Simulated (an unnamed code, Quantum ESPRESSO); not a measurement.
**Mode couplings of Ru (P6_3/mmc) in a second program**

Wanted: phonons, linewidths and couplings of Ru (P6_3/mmc) from a second program. The first relaxation steps of the session are not shown, so no cell shown is the starting entry, unless a step says so.

Main program and level: the unnamed code and Quantum ESPRESSO 7.5; DFT PBE, scalar-relativistic, plane waves, PAW, in the first sound run; inputs show where later runs differ.

**1. The cell after earlier relaxation steps**

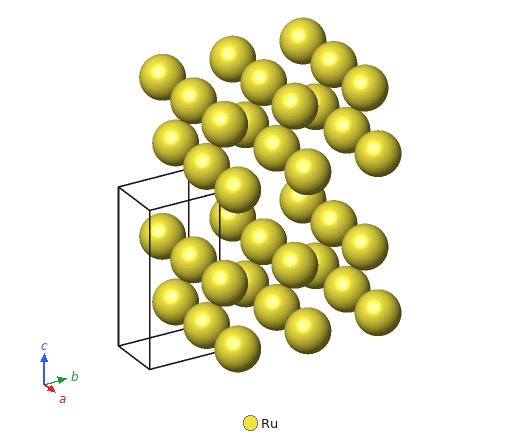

Start, viewed slightly off an axis; ruthenium yellow. 3×3×2 cells are drawn.

**2. Relaxing tightly for phonons**

Phonons are second derivatives about the minimum, so the remaining forces must be small: the thresholds are tightened. Earlier relaxation steps are not shown.

input.yaml reads:

```yaml
crystal:
  lattice:
    - [2.7200349949, 0.0, 0.0]
    - [-1.3600174975, 2.3556194048, 0.0]
    - [0.0, 0.0, 4.2959618964]
  atoms:
    - { symbol: Ru, position: [0.3333333333, 0.6666666667, 0.25] }
    - { symbol: Ru, position: [0.6666666667, 0.3333333333, 0.75] }
kpoints:
  mp_grid: { grid: [12, 12, 8] }
hamiltonian:
  xc: pbe
scf:
  occupations: { method: methfessel_paxton, width: 0.2 }
output:
  forces: true
  stress: true
  eigenvalues: true
relax:
  adjacent_minimum: "off"
  f_tol: 0.001
  max_steps: 60
  cell: { stress_tol: 0.01 }
```

Started as:

```sh
$ dft run input.yaml --threads 4 --pin off --max-ram 8192MiB --backend cpu --events-out ev --progress --plain --runs-dir out
```

Numbers of over 12 decimals in the logs are rounded to 6 here.

The log of the run:

```text
[the first part of the log is left out]
  E_hartree    = 817.052766
  E_xc         = -381.021249
  E_vxc        = -478.356463  (∫ρ·V_xc dr)
  E_paw        = -6921.280754  (= ΣΔE_a)
  E_vpaw       = -443.052400  (= ΣTr[D̂ρ^β])
  E_aug_tail   = -0.000378  (compensation charges beyond the density's cutoff)
  E_ewald      = -4442.224212
  E_smearing   = -0.000879  (= −TS)
  E_closure    = 0.000000  (closes the sum)
  Σ components = -11757.388119   (vs F -11757.388119, Δ=0.00e0)
--- Forces (eV/Å), atoms counted from 1 ---
  atom   1  Ru    -0.00000000     0.00000000     0.00000000
  atom   2  Ru     0.00000000    -0.00000000     0.00000000
  max |Σ_I F_I| component: 9.25e-18 eV/Å
--- Stress (GPa, compression-positive) ---
        0.000420       0.000000       0.000000
        0.000000       0.000420       0.000000
        0.000000       0.000000       0.001132
  P = ⅓ Tr σ = 0.0007 GPa (0.007 kbar)
--- Band table (eV; the first three rows and the last of 95) ---
  k-point 0: bands = ["-49.9720", "-49.7768", "-20.4347", "-19.5457", "-19.5457", "-19.3808", "-19.3808", "-19.3336", "15.2326", "17.0384", "20.5881", "20.5881", "20.7807", "21.2585", "21.2585", "21.7629", "21.7629", "24.2986", "24.2986", "24.4353", "33.3056", "37.9274", "40.4139", "41.0162"]
  k-point 1: bands = ["-49.9647", "-49.7844", "-20.3946", "-19.5395", "-19.5395", "-19.3872", "-19.3872", "-19.3775", "15.4053", "17.0946", "20.4888", "20.4888", "20.6955", "21.1575", "21.1575", "21.9973", "21.9973", "23.8634", "24.3068", "24.3068", "34.0586", "37.5989", "40.5376", "41.0718"]
  k-point 2: bands = ["-49.9438", "-49.8058", "-20.2797", "-19.5218", "-19.5218", "-19.5016", "-19.4052", "-19.4052", "15.8916", "17.2325", "20.3520", "20.3520", "20.4858", "20.9128", "20.9128", "22.5177", "22.5177", "22.5996", "24.2669", "24.2669", "35.8482", "37.2120", "39.5899", "42.1877"]
  k-point 94: bands = ["-49.7628", "-49.7628", "-20.2061", "-20.2061", "-19.9542", "-19.9542", "-19.5249", "-19.5249", "18.5301", "18.5301", "19.1007", "19.1007", "20.4643", "20.4643", "21.9770", "21.9770", "24.3384", "24.3384", "31.4546", "31.4546", "33.6977", "33.6977", "34.4133", "34.4133"]
--- Relaxed structure (3 steps of the walk, 3 accepted, 1 SCFs on fresh bases) ---
  F+E_penalty+E_count = -11757.38811896 eV   max|allowed force component| = 2.313e-17 eV/Å   (the final SCF, on the basis selected at the relaxed cell)
  cell:  # Å, volume = 27.5207 Å³
    - [2.719608, 2.886300849413338e-11, 0.0]
    - [-1.359804, 2.355250, 0.0]
    - [0.0, 0.0, 4.296509]
  atoms:
    - { symbol: Ru, position: [0.333333, 0.666667, 0.25] }
    - { symbol: Ru, position: [0.666667, 0.333333, 0.750000] }
```

Wall time 2.4 s (4 threads of Arm Neoverse V2, shared host); peak memory 0.35 GiB; 8.4 s of CPU time.

Little changed from the start: no atom moved by 0.005 Å and no cell edge by 0.1 %.

This step gave:

```yaml
pressure: 6.58e-4 GPa
volume_per_atom: 13.76 Å³
metallic_on_mesh: yes
gap_on_the_k_mesh: 0 eV
```

The largest force is now zero by symmetry and the largest stress component 0.0011 GPa.

**3. Second program, ground state**

ph.x needs a tightly converged ground state on the same k mesh; the cell is that of the step before.

This step: DFT PBE, scalar-relativistic, plane waves, GBRV ultrasoft pseudopotentials (Quantum ESPRESSO 7.5).

pw.in reads:

```
 &control
    calculation='scf',
    prefix='x',
    outdir='./tmp',
    pseudo_dir='./pseudo',
    tprnfor=.true.,
    tstress=.true.,
 /
 &system
    ibrav=4,
    celldm(1)=5.13931425,
    celldm(3)=1.57982675,
    nat=2,
    ntyp=1,
    ecutwfc=45.0,
    ecutrho=360.0,
    occupations='smearing',
    smearing='fd',
    degauss=0.00734986,
    nbnd=26,
 /
 &electrons
    conv_thr=1.0d-11,
    mixing_beta=0.5,
 /
ATOMIC_SPECIES
 Ru    101.0700  Ru.upf
ATOMIC_POSITIONS crystal
 Ru     0.333333333   0.666666667   0.250000000
 Ru     0.666666667   0.333333333   0.750000000
K_POINTS automatic
 12 12 8 0 0 0
```

Started as:

```sh
$ OMP_NUM_THREADS=1 mpirun -n 4 pw.x -nk 4 -in pw.in > pw.x.log
```

The log of the run:

```text
Program PWSCF v.7.5

     This program is part of the open-source Quantum ESPRESSO suite
     for quantum simulation of materials; please cite
         "P. Giannozzi et al., J. Phys.:Condens. Matter 21 395502 (2009);
         "P. Giannozzi et al., J. Phys.:Condens. Matter 29 465901 (2017);
         "P. Giannozzi et al., J. Chem. Phys. 152 154105 (2020);
     in publications or presentations arising from this work. More details at

     G-vector sticks info
     --------------------
     sticks:   dense  smooth     PW     G-vecs:    dense   smooth      PW
     Sum         649     313    109                21433     7535    1387

     Using Slab Decomposition

     bravais-lattice index     =            4
     lattice parameter (alat)  =       5.1393  a.u.
     unit-cell volume          =     185.7187 (a.u.)^3
     number of atoms/cell      =            2
     number of atomic types    =            1
     number of electrons       =        32.00
     number of Kohn-Sham states=           26
     kinetic-energy cutoff     =      45.0000  Ry
     charge density cutoff     =     360.0000  Ry
     scf convergence threshold =      1.0E-11
     mixing beta               =       0.5000
     number of iterations used =            8  plain     mixing
     Exchange-correlation= SLA  PW   PBE  PBE
                           (   1   4   3   4   0   0   0)

     celldm(1)=   5.139314  celldm(2)=   0.000000  celldm(3)=   1.579827
     celldm(4)=   0.000000  celldm(5)=   0.000000  celldm(6)=   0.000000

     crystal axes: (cart. coord. in units of alat)
               a(1) = (   1.000000   0.000000   0.000000 )
               a(2) = (  -0.500000   0.866025   0.000000 )
               a(3) = (   0.000000   0.000000   1.579827 )

     reciprocal axes: (cart. coord. in units 2 pi/alat)
               b(1) = (  1.000000  0.577350 -0.000000 )
               b(2) = (  0.000000  1.154701  0.000000 )
               b(3) = (  0.000000 -0.000000  0.632981 )

     PseudoPot. # 1 for Ru read from file:
     ./pseudo/Ru.upf
     Pseudo is Ultrasoft + core correction, Zval = 16.0
     Using radial grid of  967 points,  6 beta functions with:
                l(1) =   0
                l(2) =   0
                l(3) =   1
                l(4) =   1
                l(5) =   2
                l(6) =   2
     Q(r) pseudized with  8 coefficients,  rinner =    1.300   1.300   1.300
                                                       1.300   1.300

     atomic species   valence    mass     pseudopotential
     Ru               16.00   101.07000     Ru( 1.00)

     24 Sym. Ops., with inversion, found (12 have fractional translation)

   Cartesian axes

     site n.     atom                  positions (alat units)
         1        Ru     tau(   1) = (  -0.0000000   0.5773503   0.3949567  )
         2        Ru     tau(   2) = (   0.5000000   0.2886751   1.1848701  )

     number of k points=    95  Fermi-Dirac smearing, width (Ry)=  0.0073
                       cart. coord. in units 2pi/alat
        k(    1) = (   0.0000000   0.0000000   0.0000000), wk =   0.0017361
        k(    2) = (   0.0000000   0.0000000   0.0791226), wk =   0.0034722
        k(    3) = (   0.0000000   0.0000000   0.1582452), wk =   0.0034722
        k(    4) = (   0.0000000   0.0000000   0.2373678), wk =   0.0034722
        k(    5) = (   0.0000000   0.0000000  -0.3164904), wk =   0.0017361
        k(    6) = (   0.0000000   0.0962250   0.0000000), wk =   0.0104167
        k(    7) = (   0.0000000   0.0962250   0.0791226), wk =   0.0208333
        k(    8) = (   0.0000000   0.0962250   0.1582452), wk =   0.0208333
        k(    9) = (   0.0000000   0.0962250   0.2373678), wk =   0.0208333
        k(   10) = (   0.0000000   0.0962250  -0.3164904), wk =   0.0104167
        k(   11) = (   0.0000000   0.1924501   0.0000000), wk =   0.0104167
        k(   12) = (   0.0000000   0.1924501   0.0791226), wk =   0.0208333
        k(   13) = (   0.0000000   0.1924501   0.1582452), wk =   0.0208333
        k(   14) = (   0.0000000   0.1924501   0.2373678), wk =   0.0208333
        k(   15) = (   0.0000000   0.1924501  -0.3164904), wk =   0.0104167
        k(   16) = (   0.0000000   0.2886751   0.0000000), wk =   0.0104167
[...]
k(   88) = (   0.2500000   0.5292377   0.1582452), wk =   0.0416667
        k(   89) = (   0.2500000   0.5292377   0.2373678), wk =   0.0416667
        k(   90) = (   0.2500000   0.5292377  -0.3164904), wk =   0.0208333
        k(   91) = (   0.3333333   0.5773503   0.0000000), wk =   0.0034722
        k(   92) = (   0.3333333   0.5773503   0.0791226), wk =   0.0069444
        k(   93) = (   0.3333333   0.5773503   0.1582452), wk =   0.0069444
        k(   94) = (   0.3333333   0.5773503   0.2373678), wk =   0.0069444
        k(   95) = (   0.3333333   0.5773503  -0.3164904), wk =   0.0034722

     Dense  grid:    21433 G-vectors     FFT dimensions: (  32,  32,  50)

     Smooth grid:     7535 G-vectors     FFT dimensions: (  24,  24,  36)

     Check: negative core charge=   -0.000001

     Initial potential from superposition of free atoms

     starting charge      30.0000, renormalised to      32.0000

     negative rho (up, down):  1.527E-01 0.000E+00
     Starting wfcs are   26 randomized atomic wfcs

     Self-consistent Calculation

     iteration #  1     ecut=    45.00 Ry     beta= 0.50
     Davidson diagonalization with overlap
     ethr =  1.00E-02,  avg # of iterations =  4.9

     negative rho (up, down):  1.488E-01 0.000E+00

     total energy              =    -387.93580115 Ry
     estimated scf accuracy    <       2.49074841 Ry

     iteration #  2     ecut=    45.00 Ry     beta= 0.50
     Davidson diagonalization with overlap
     ethr =  7.78E-03,  avg # of iterations =  2.0

     negative rho (up, down):  1.494E-01 0.000E+00

     total energy              =    -388.51391886 Ry
     estimated scf accuracy    <       0.02892704 Ry

     iteration #  3     ecut=    45.00 Ry     beta= 0.50
     Davidson diagonalization with overlap
     ethr =  9.04E-05,  avg # of iterations =  2.6

     negative rho (up, down):  1.489E-01 0.000E+00

     total energy              =    -388.52033865 Ry
     estimated scf accuracy    <       0.00056082 Ry

     iteration #  4     ecut=    45.00 Ry     beta= 0.50
     Davidson diagonalization with overlap
     ethr =  1.75E-06,  avg # of iterations =  4.5

     negative rho (up, down):  1.487E-01 0.000E+00

     total energy              =    -388.52041722 Ry
     estimated scf accuracy    <       0.00000811 Ry

[...]
iteration # 10     ecut=    45.00 Ry     beta= 0.50
     Davidson diagonalization with overlap
     ethr =  1.00E-13,  avg # of iterations =  1.9

     negative rho (up, down):  1.483E-01 0.000E+00

     End of self-consistent calculation

          k = 0.0000 0.0000 0.0000 (   965 PWs)   bands (ev):

   -49.7663 -49.5721 -20.2228 -19.3336 -19.3336 -19.1690 -19.1690 -19.1239
    15.4615  17.2730  20.8257  20.8257  21.0164  21.4958  21.4958  21.9986
    21.9986  24.5327  24.5327  24.6581  33.5338  38.1855  40.6839  41.2833
    45.8482  45.8485

          k = 0.0000 0.0000 0.0791 (   965 PWs)   bands (ev):

   -49.7591 -49.5796 -20.1828 -19.3274 -19.3274 -19.1753 -19.1753 -19.1677
    15.6342  17.3292  20.7264  20.7264  20.9311  21.3948  21.3948  22.2328
    22.2328  24.0871  24.5412  24.5412  34.2865  37.8556  40.8042  41.3493
    44.5547  44.5547

          k = 0.0000 0.0000 0.1582 (   959 PWs)   bands (ev):

   -49.7383 -49.6009 -20.0681 -19.3097 -19.3097 -19.2915 -19.1933 -19.1933
    16.1205  17.4666  20.5899  20.5899  20.7209  21.1501  21.1501  22.7531
    22.7531  22.8252  24.5019  24.5019  36.0761  37.4664  39.8527  42.4621
    43.7311  43.7311

          k = 0.0000 0.0000 0.2374 (   972 PWs)   bands (ev):

   -49.7070 -49.6327 -19.8944 -19.4744 -19.2831 -19.2831 -19.2201 -19.2201
    16.7987  17.5669  20.5412  20.5577  20.5577  20.8743  20.8743  21.5354
    23.3542  23.3542  24.3040  24.3040  37.4197  37.8456  39.4094  42.6081
    43.5692  43.5692

          k = 0.0000 0.0000-0.3165 (   954 PWs)   bands (ev):

   -49.6700 -49.6700 -19.6863 -19.6863 -19.2516 -19.2516 -19.2516 -19.2516
    17.3828  17.3828  20.6589  20.6589  20.6589  20.6589  20.7105  20.7105
    23.9053  23.9053  23.9053  23.9053  37.7303  37.7303  41.1067  41.1067
    44.0796  44.0796

          k = 0.0000 0.0962 0.0000 (   961 PWs)   bands (ev):

   -49.7569 -49.5685 -20.2002 -19.3811 -19.3497 -19.2183 -19.1755 -19.1345
[...]
44.2390  44.5463

          k = 0.0000 0.0962 0.0791 (   953 PWs)   bands (ev):

[...]
43.4170  44.0978

          k = 0.0000 0.0962 0.1582 (   965 PWs)   bands (ev):

[...]
43.1175  43.5592

          k = 0.0000 0.0962 0.2374 (   972 PWs)   bands (ev):

[...]
43.1024  43.5614

          k = 0.0000 0.0962-0.3165 (   966 PWs)   bands (ev):

[...]
43.5064  43.5064

          k = 0.0000 0.1925 0.0000 (   947 PWs)   bands (ev):

[...]
42.4601  42.5350

          k = 0.0000 0.1925 0.0791 (   960 PWs)   bands (ev):

[...]
42.5594  42.8108

          k = 0.0000 0.1925 0.1582 (   957 PWs)   bands (ev):

[...]
42.7490  43.5434

          k = 0.0000 0.1925 0.2374 (   957 PWs)   bands (ev):

[...]
43.1974  43.2883

          k = 0.0000 0.1925-0.3165 (   956 PWs)   bands (ev):

[...]
42.8803  42.8803

          k = 0.0000 0.2887 0.0000 (   956 PWs)   bands (ev):

[...]
k = 0.0000 0.2887 0.0791 (   961 PWs)   bands (ev):

[...]
k = 0.0000 0.2887 0.1582 (   946 PWs)   bands (ev):

[...]
k = 0.0000 0.2887 0.2374 (   941 PWs)   bands (ev):

[...]
k = 0.0000 0.2887-0.3165 (   940 PWs)   bands (ev):

[...]
k = 0.0000 0.3849-0.3165 (   946 PWs)   bands (ev):

[...]
k = 0.0000 0.4811-0.3165 (   946 PWs)   bands (ev):

[...]
k = 0.0000-0.5774 0.0000 (   932 PWs)   bands (ev):

[...]
k = 0.0000-0.5774 0.0791 (   924 PWs)   bands (ev):

[...]
k = 0.0000-0.5774 0.1582 (   938 PWs)   bands (ev):

[...]
k = 0.0000-0.5774 0.2374 (   930 PWs)   bands (ev):

[...]
k = 0.0000-0.5774-0.3165 (   940 PWs)   bands (ev):

[...]
k = 0.0833 0.1443-0.3165 (   958 PWs)   bands (ev):

[...]
k = 0.0833 0.2406-0.3165 (   942 PWs)   bands (ev):

[...]
k = 0.0833 0.3368-0.3165 (   942 PWs)   bands (ev):

[...]
k = 0.0833 0.4330-0.3165 (   948 PWs)   bands (ev):

[...]
k = 0.0833 0.5292-0.3165 (   940 PWs)   bands (ev):

[...]
k = 0.1667 0.2887-0.3165 (   948 PWs)   bands (ev):

[...]
k = 0.1667 0.3849-0.3165 (   952 PWs)   bands (ev):

[...]
k = 0.1667 0.4811-0.3165 (   944 PWs)   bands (ev):

[...]
k = 0.1667 0.5774-0.3165 (   936 PWs)   bands (ev):

[...]
k = 0.2500 0.4330-0.3165 (   942 PWs)   bands (ev):

[...]
k = 0.2500 0.5292 0.0000 (   944 PWs)   bands (ev):

[...]
k = 0.2500 0.5292 0.0791 (   947 PWs)   bands (ev):

[...]
k = 0.2500 0.5292 0.1582 (   947 PWs)   bands (ev):

[...]
40.0912  41.8414

          k = 0.2500 0.5292 0.2374 (   945 PWs)   bands (ev):

[...]
41.3151  42.6308

          k = 0.2500 0.5292-0.3165 (   942 PWs)   bands (ev):

[...]
42.3288  42.3288

          k = 0.3333 0.5774 0.0000 (   942 PWs)   bands (ev):

[...]
39.0400  39.0400

          k = 0.3333 0.5774 0.0791 (   948 PWs)   bands (ev):

[...]
39.6103  40.5491

          k = 0.3333 0.5774 0.1582 (   942 PWs)   bands (ev):

[...]
18.3557  18.9372  18.9372  19.6909  20.6359  20.6359  22.1675  23.5526
    24.4909  24.4909  30.9408  30.9408  31.6929  35.8436  36.1203  36.1203
    40.9626  42.1158

          k = 0.3333 0.5774 0.2374 (   948 PWs)   bands (ev):

   -49.5582 -49.5582 -19.9700 -19.9700 -19.8079 -19.6737 -19.3389 -19.3389
    18.8141  18.8141  18.8480  19.6213  20.6786  20.6786  22.0895  22.7167
    24.5525  24.5525  31.4111  31.4111  32.8287  34.9255  35.0897  35.0897
    42.6202  43.3683

          k = 0.3333 0.5774-0.3165 (   954 PWs)   bands (ev):

   -49.5582 -49.5582 -19.9933 -19.9933 -19.7411 -19.7411 -19.3141 -19.3141
    18.7645  18.7645  19.3345  19.3345  20.6979  20.6979  22.2121  22.2121
    24.5717  24.5717  31.6790  31.6790  33.9251  33.9251  34.6422  34.6422
    43.8848  43.8848

     the Fermi energy is    23.3953 ev

!    total energy              =    -388.52042097 Ry
     estimated scf accuracy    <          5.3E-12 Ry
     smearing contrib. (-TS)   =      -0.00366334 Ry
     internal energy E=F+TS    =    -388.51675762 Ry

     The total energy is F=E-TS. E is the sum of the following terms:
     one-electron contribution =     -67.14434980 Ry
     hartree contribution      =      56.99601419 Ry
     xc contribution           =     -51.87096488 Ry
     ewald contribution        =    -326.49745713 Ry

     convergence has been achieved in  10 iterations

     negative rho (up, down):  1.483E-01 0.000E+00

     Forces acting on atoms (cartesian axes, Ry/au):

     atom    1 type  1   force =     0.00000000    0.00000000    0.00000000
     atom    2 type  1   force =    -0.00000000   -0.00000000    0.00000000

     Total force =     0.000000     Total SCF correction =     0.000000

     Computing stress (Cartesian axis) and pressure

     negative rho (up, down):  1.483E-01 0.000E+00
          total   stress  (Ry/bohr**3)                   (kbar)     P=       -3.32
  -0.00002164  -0.00000000   0.00000000           -3.18       -0.00        0.00
  -0.00000000  -0.00002164   0.00000000           -0.00       -3.18        0.00
   0.00000000   0.00000000  -0.00002444            0.00        0.00       -3.60

     Writing all to output data dir ./tmp/x.save/ :
     XML data file, charge density, pseudopotentials, collected wavefunctions

   JOB DONE.
```

Hardware: 4 MPI ranks.

This step gave:

| Property | Result |
| --- | --- |
| pressure | -0.332 GPa |

With these potentials, mesh and smearing the cell is at -0.33 GPa.

[end of part 1 of 4]

[Logs are printed without paths, hosts, clocks, repeated set-up lines and the standing remarks that a program may print on its own settings, such as how far it seeks lower states.]

[Hosts, paths, dates, database ids (printed as entryN), source tags and the programs' standing remarks are cut or masked in the printed files.]
